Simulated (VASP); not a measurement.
**Nb on the Ru site in Ru**

Aim: the formation energy and local structure of Nb on the Ru site in Ru.

Method: PBEsol; plane waves and PAW (Ru), in the first sound run; inputs show where later runs differ, in VASP 6.6.1.

## (1) The host crystal

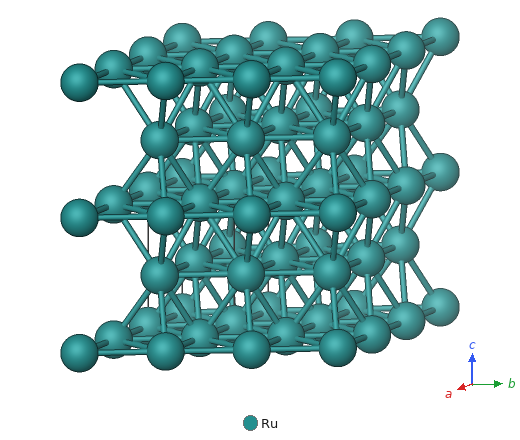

The starting structure, seen slightly off an axis (ruthenium teal). 3×3×2 cells are drawn. Some periodic images of atoms are drawn too.

## (2) The host at zero pressure

The later steps need the crystal at this functional's own lattice; a raised cutoff keeps the stress reliable while the cell changes.

INCAR

```
SYSTEM = Ru
PREC = Accurate
ENCUT = 350
EDIFF = 1E-06
NELM = 120
ISMEAR = 1
SIGMA = 0.15
LREAL = .FALSE.
ALGO = Normal
GGA = PS
NBANDS = 14
LASPH = .TRUE.
LORBIT = 11
LWAVE = .FALSE.
LCHARG = .FALSE.
KPAR = 8
IBRION = 2
NSW = 40
ISIF = 3
EDIFFG = -0.02
POTIM = 0.4
```

POSCAR

```
Ru
1.0
    2.7000000000      0.0000000000      0.0000000000
   -1.3500000000      2.3382685902      0.0000000000
    0.0000000000      0.0000000000      4.2768000000
Ru
2
Direct
    0.0000000000      0.0000000000      0.0000000000
    0.3333333333      0.6666666667      0.5000000000
```

KPOINTS

```
Automatic mesh
0
Gamma
14 14 8
0 0 0
```

PAW data sets: Ru (PBE family, release 64).

On the command line:

```bash
$ mpirun -np 8 vasp_std
```

The log of the run:

```text
[banner, memory and clock lines left out]
running    8 mpi-ranks, on    1 nodes
 distrk:  each k-point on    1 cores,    8 groups
 distr:  one band on    1 cores,    1 groups

 POSCAR found type information on POSCAR Ru
 POSCAR found :  1 types and       2 ions
|                                                                             |
|           W    W    AA    RRRRR   N    N  II  N    N   GGGG   !!!           |
|           W    W   A  A   R    R  NN   N  II  NN   N  G    G  !!!           |
|           W    W  A    A  R    R  N N  N  II  N N  N  G       !!!           |
|           W WW W  AAAAAA  RRRRR   N  N N  II  N  N N  G  GGG   !            |
|           WW  WW  A    A  R   R   N   NN  II  N   NN  G    G                |
|           W    W  A    A  R    R  N    N  II  N    N   GGGG   !!!           |
|                                                                             |
|     For optimal performance we recommend to set                             |
|       NCORE = 2 up to number-of-cores-per-socket                            |
|     NCORE specifies how many cores store one orbital (NPAR=cpu/NCORE).      |
|     This setting can greatly improve the performance of VASP for DFT.       |
|     The default, NCORE=1 might be grossly inefficient on modern             |
|     multi-core architectures or massively parallel machines. Do your        |
|     Unfortunately you need to use the default for GW and RPA                |
|     calculations (for HF NCORE is supported but not extensively tested      |
|     yet).                                                                   |
|                                                                             |

|                                                                             |
|               ----> ADVICE to this user running VASP <----                  |
|                                                                             |
|     You enforced a specific xc type in the INCAR file but a different       |
|     [... a line on the potential file left out ...]
|     I HOPE YOU KNOW WHAT YOU ARE DOING!                                     |
|                                                                             |

 LDA part: xc-table for (Slater+PW92), standard interpolation
 POSCAR, INCAR and KPOINTS ok, starting setup
 FFT: planning ... GRIDC
 FFT: planning ... GRID_SOFT
 FFT: planning ... GRID
 WAVECAR not read
 entering main loop
       N       E                     dE             d eps       ncg     rms          rms(c)
DAV:   1     0.451726036068E+02    0.45173E+02   -0.58154E+03  3904   0.753E+02
DAV:   2    -0.211118381288E+02   -0.66284E+02   -0.59022E+02  3522   0.182E+02
DAV:   3    -0.219843059027E+02   -0.87247E+00   -0.86932E+00  4344   0.243E+01
DAV:   4    -0.219908231403E+02   -0.65172E-02   -0.65169E-02  3846   0.202E+00
DAV:   5    -0.219909604107E+02   -0.13727E-03   -0.13727E-03  4368   0.284E-01    0.189E+01
DAV:   6    -0.205891113274E+02    0.14018E+01   -0.21813E+00  3804   0.145E+01    0.542E+00
DAV:   7    -0.203993995963E+02    0.18971E+00   -0.35262E-01  4266   0.565E+00    0.609E-01
DAV:   8    -0.203859739370E+02    0.13426E-01   -0.52803E-03  3564   0.581E-01    0.353E-01
DAV:   9    -0.203800035889E+02    0.59703E-02   -0.17360E-03  3858   0.338E-01    0.315E-02
DAV:  10    -0.203800152201E+02   -0.11631E-04   -0.50874E-05  4254   0.676E-02    0.878E-03
DAV:  11    -0.203800122747E+02    0.29454E-05   -0.17835E-06  2974   0.130E-02    0.153E-03
DAV:  12    -0.203800117938E+02    0.48090E-06   -0.17345E-07  1998   0.351E-03
   1 F= -.20380012E+02 E0= -.20379015E+02  d E =-.203800E+02
 curvature:   0.00 expect dE= 0.000E+00 dE for cont linesearch  0.000E+00
 trial: gam= 0.00000 g(F)=  0.132E-47 g(S)=  0.847E-01 ort = 0.000E+00 (trialstep = 0.100E+01)
 search vector abs. value=  0.847E-01
 bond charge predicted
       N       E                     dE             d eps       ncg     rms          rms(c)
DAV:   1    -0.206811934114E+02   -0.30118E+00   -0.94242E+00  3528   0.305E+01    0.698E+00
DAV:   2    -0.203559347474E+02    0.32526E+00   -0.45112E-01  3552   0.683E+00    0.168E+00
DAV:   3    -0.203181848723E+02    0.37750E-01   -0.70730E-02  4086   0.263E+00    0.291E-01
DAV:   4    -0.203176300520E+02    0.55482E-03   -0.24208E-03  3810   0.368E-01    0.796E-02
DAV:   5    -0.203178518725E+02   -0.22182E-03   -0.34594E-04  4200   0.130E-01    0.218E-02
DAV:   6    -0.203178817615E+02   -0.29889E-04   -0.32040E-05  3996   0.499E-02    0.101E-02
DAV:   7    -0.203178813879E+02    0.37369E-06   -0.65116E-07  2792   0.740E-03
   2 F= -.20317881E+02 E0= -.20317087E+02  d E =0.621304E-01
[...]
3 F= -.20393068E+02 E0= -.20392121E+02  d E =-.130562E-01
[...]
4 F= -.20393072E+02 E0= -.20392126E+02  d E =-.130599E-01
[...]
5 F= -.20393184E+02 E0= -.20392257E+02  d E =-.111853E-03
 trial-energy change:   -0.000112  1 .order   -0.000114   -0.000401    0.000174
 step:   0.6002(harm=  0.6002)  dis= 0.00000  next Energy=   -20.393212 (dE=-0.140E-03)
 bond charge predicted
       N       E                     dE             d eps       ncg     rms          rms(c)
DAV:   1    -0.203932534374E+02   -0.69506E-04   -0.25628E-03  3612   0.370E-01    0.349E-02
DAV:   2    -0.203932188705E+02    0.34567E-04   -0.28885E-05  3978   0.502E-02    0.152E-02
DAV:   3    -0.203932099879E+02    0.88826E-05   -0.11711E-05  3822   0.272E-02    0.254E-03
DAV:   4    -0.203932099773E+02    0.10570E-07   -0.44423E-07  1788   0.682E-03
   6 F= -.20393210E+02 E0= -.20392277E+02  d E =-.138297E-03
 curvature:  -0.30 expect dE=-0.577E-06 dE for cont linesearch -0.903E-08
 trial: gam= 0.00268 g(F)=  0.298E-48 g(S)=  0.190E-05 ort =-0.375E-05 (trialstep = 0.809E+00)
 search vector abs. value=  0.188E-05
 reached required accuracy - stopping structural energy minimisation
```

Elapsed: 17 s, on 8 MPI ranks of AMD EPYC 7R43, shared host; peak memory 0.93 GiB; 2.1 min of CPU time.

The logs omit lines about the potential files and the build; timing stands in the text.

OUTCAR, selected parts (step 2):

```text
ion  position               nearest neighbor table
   1  0.000  0.000  0.000-   2 2.65   2 2.65   2 2.65   2 2.65   2 2.65   2 2.65
   2  0.333  0.667  0.500-   1 2.65   1 2.65   1 2.65   1 2.65   1 2.65   1 2.65

  LATTYP: Found a hexagonal cell.
 ALAT       =     2.7000000000
 C/A-ratio  =     1.5840000000

 Subroutine GETGRP returns: Found 24 space group operations
 (whereof 12 operations were pure point group operations)

The static configuration has the point symmetry D_3h.
 The point group associated with its full space group is D_6h.

 Found    120 irreducible k-points:

   k-points           NKPTS =    120   k-points in BZ     NKDIM =    120   number of bands    NBANDS=     14

   dimension x,y,z NGX =    16 NGY =   16 NGZ =   28
   dimension x,y,z NGXF=    32 NGYF=   32 NGZF=   56

   ENCUT  =  350.0 eV  25.72 Ry    5.07 a.u.   4.12  4.12  6.52*2*pi/ulx,y,z

   NELECT =      16.0000    total number of electrons

 k-points in reciprocal lattice and weights: Automatic mesh
   0.00000000  0.00000000  0.00000000       0.001
   0.07142857  0.00000000  0.00000000       0.004
   0.14285714  0.00000000  0.00000000       0.004
   0.21428571 -0.00000000  0.00000000       0.004
   0.28571429  0.00000000  0.00000000       0.004
   0.35714286  0.00000000  0.00000000       0.004
   0.42857143 -0.00000000  0.00000000       0.004
   0.50000000  0.00000000  0.00000000       0.002
   0.07142857  0.07142857  0.00000000       0.004
[...]
0.28571429  0.28571429  0.50000000       0.004
   0.35714286  0.28571429  0.50000000       0.004

 average (electrostatic) potential at core
       1 -55.5212       2 -55.5212

 E-fermi :  12.8928

 k-point     1 :       0.0000    0.0000    0.0000
  band No.  band energies     occupation
    ...
      5      10.4136      2.00000
      6      10.9167      2.00000
      7      10.9167      2.00000
      8      11.4238      2.00000
      9      11.4238      2.00000
     10      14.1382     -0.00000
     11      14.1382     -0.00000
     12      14.2017     -0.00000
     13      23.5563      0.00000
     14      27.8140      0.00000

 k-point     2 :       0.0714    0.0000    0.0000
  band No.  band energies     occupation
    ...
      6      10.8377      2.00000
      7      11.0630      2.00000
      8      11.2241      2.00000
      9      11.3022      2.00000
     10      12.7472      2.04367
     11      14.2160     -0.00000
     12      15.8608     -0.00000
     13      23.5266      0.00000
     14      28.1595      0.00000

 k-point     3 :       0.1429    0.0000    0.0000
  band No.  band energies     occupation
    ...
      6      10.8140      2.00000
      7      10.9983      2.00000
      8      11.1936      2.00000
      9      11.4881      2.00000
     10      11.8951      2.00000
     11      14.3964     -0.00000
     12      17.6798      0.00000
     13      23.4258      0.00000
     14      28.9015      0.00000

  Total        0.0046132      0.0046132      0.0074820      0.0000000      0.0000000     -0.0000000
  in kB        0.2794553      0.2794553      0.4532429      0.0000000      0.0000000     -0.0000000
  external PRESSURE =       0.3373845 kB  Pullay stress =       0.0000000 kB

  energy-cutoff  :      350.00
  volume of cell :       26.45
      direct lattice vectors                 reciprocal lattice vectors
     2.685958095 -0.000000000  0.000000000     0.372306628  0.214951332 -0.000000000
    -1.342979048  2.326107944  0.000000000     0.000000000  0.429902663 -0.000000000
     0.000000000  0.000000000  4.233192519    -0.000000000 -0.000000000  0.236228330

 POSITION                                       TOTAL-FORCE (eV/Angst)
 -----------------------------------------------------------------------------------
      0.00000      0.00000      4.23319        -0.000000     -0.000000     -0.000000
     -0.00000      1.55074      2.11660         0.000000      0.000000      0.000000
 -----------------------------------------------------------------------------------
    total drift:                                0.000000     -0.000000     -0.000000

  FREE ENERGIE OF THE ION-ELECTRON SYSTEM (eV)
  ---------------------------------------------------
  free  energy   TOTEN  =       -20.3932099773 eV

  energy  without entropy=      -20.3904112842  energy(sigma->0) =      -20.39227708

 reached required accuracy - stopping structural energy minimisation

 total charge
# of ion       s       p       d       tot
------------------------------------------
    1        0.654   0.854   6.640   8.148
    2        0.654   0.854   6.640   8.148
--------------------------------------------------
tot          1.308   1.708  13.280  16.296

[... 3 further parts left out ...]
```

CONTCAR:

```
Ru
   1.00000000000000
     2.6859580950107156   -0.0000000000000000    0.0000000000000000
    -1.3429790475053578    2.3261079437620338    0.0000000000000000
     0.0000000000000000    0.0000000000000000    4.2331925191057636
  Ru
     2
Direct
     0.0000000000000000    0.0000000000000000    1.0000000000000000
     0.3333333332999970    0.6666666667000030    0.5000000000000000
```

The PAW data sets were made with PBE, which is usual practice but a small mismatch for other functionals. The run keeps the 24 symmetry operations of its start, so it cannot find a distortion of lower symmetry.

The steps of the relaxation:

| step | energy less that of the first step (eV) | largest force (eV/Å) | pressure (GPa) | volume (Å³) |
| --- | --- | --- | --- | --- |
| 1 | 0.0000 | 0.0000 | -7.05 | 27.00 |
| 2 | 0.0621 | 0.0000 | 19.80 | 25.18 |
| 3 | -0.0131 | 0.0000 | -0.03 | 26.45 |
| 4 | -0.0131 | 0.0000 | 0.14 | 26.44 |
| 5 | -0.0132 | 0.0000 | -0.01 | 26.45 |
| 6 | -0.0132 | 0.0000 | 0.03 | 26.45 |

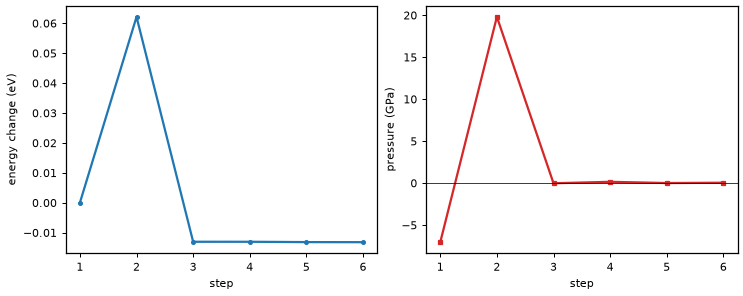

Energy and pressure along the relaxation.

| conventional cell, symmetrised | before | after | change |
| --- | --- | --- | --- |
| a (Å) | 2.700 | 2.686 | -0.5 % |
| b (Å) | 2.700 | 2.686 | -0.5 % |
| c (Å) | 4.277 | 4.233 | -1.0 % |
| volume (Å³/atom) | 13.50 | 13.22 | -2.0 % |

The relaxed structure:

```
Ru
1.0
     2.68596    0.00000    0.00000
    -1.34298    2.32611    0.00000
     0.00000    0.00000    4.23319
Ru
2
Cartesian
  0.0000 0.0000 0.0000
  0.0000 1.5507 2.1166
```

This step gave:

```yaml
electronic_steps: 38
electrons: 16
free_energy_toten: -20.39 eV
energy_at_zero_smearing: -20.39 eV
fermi_energy: 12.89 eV
metallic: yes
```

The run ended after 6 ionic steps, 0.013 eV below its first step, once forces and stress met EDIFFG = -0.02.

(Continued in part 2 of 4.)

[Lines on the potential files, build, host, timing and source positions are cut from VASP's logs without a mark.]

[Logs are printed without paths, hosts, clocks, repeated set-up lines and the standing remarks that a program may print on its own settings, such as how far it seeks lower states.]

[Hosts, paths, dates, database ids (printed as entryN), source tags and the programs' standing remarks are cut or masked in the printed files.]

[Runs that stopped without an error message from VASP are left out.]

[In band tables of VASP the shares of atoms and orbitals are scaled to a sum of 1 inside the atoms' spheres.]
